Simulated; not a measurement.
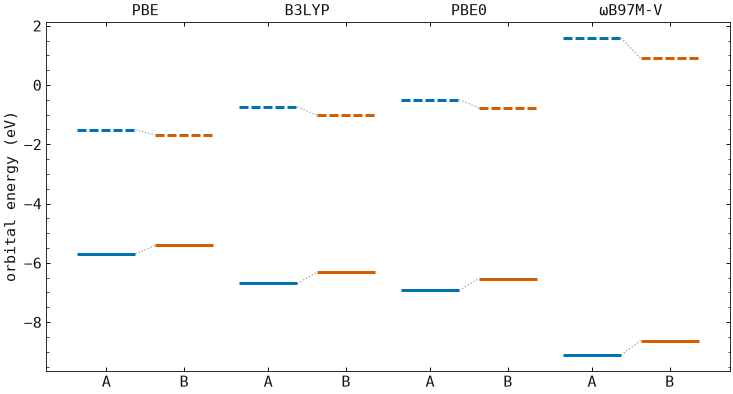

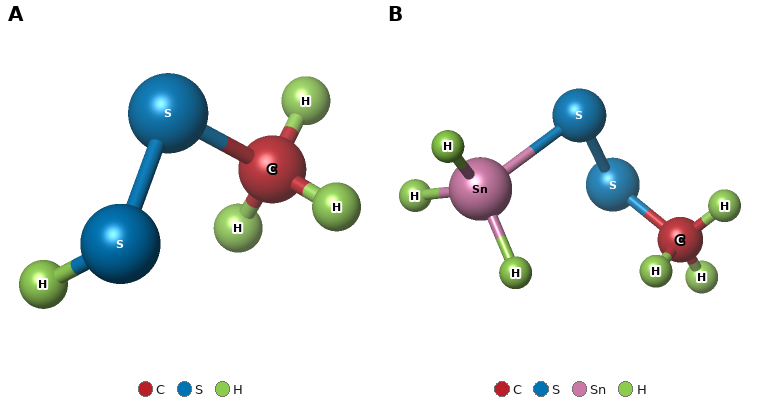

One change: A, CH₄S₂ (SMILES CSS), becomes B, CH₆S₂Sn (SMILES CS[S][SnH3]). H on S is replaced by SnH₃. HOMO (solid) and LUMO (dashed) computed in def2-TZVPP at PBE0-D4/def2-TZVP geometries, both minima by their frequencies, gas phase. Empty levels above zero depend strongly on the basis.

What does the change do to HOMO and LUMO?

Answer. PBE: the HOMO rises by 0.29 eV, the LUMO falls by 0.18 eV, and the separation goes from 4.20 to 3.73 eV. B3LYP: the HOMO rises by 0.37 eV, the LUMO falls by 0.28 eV, and the separation goes from 5.96 to 5.31 eV. PBE0: the HOMO rises by 0.39 eV, the LUMO falls by 0.27 eV, and the separation goes from 6.43 to 5.77 eV. ωB97M-V: the HOMO rises by 0.49 eV, the LUMO falls by 0.69 eV, and the separation goes from 10.70 to 9.52 eV.

Do the functionals agree on the effect?

Answer. They agree on the direction for both levels; the HOMO shift lies between 0.29 and 0.49 eV and the LUMO shift between −0.69 and −0.18 eV, while the separations themselves differ by up to 6.5 eV between functionals.

Note: core potentials past krypton; spin-orbit coupling is left out, and with Sn it can shift these values; one conformer of each flexible molecule.
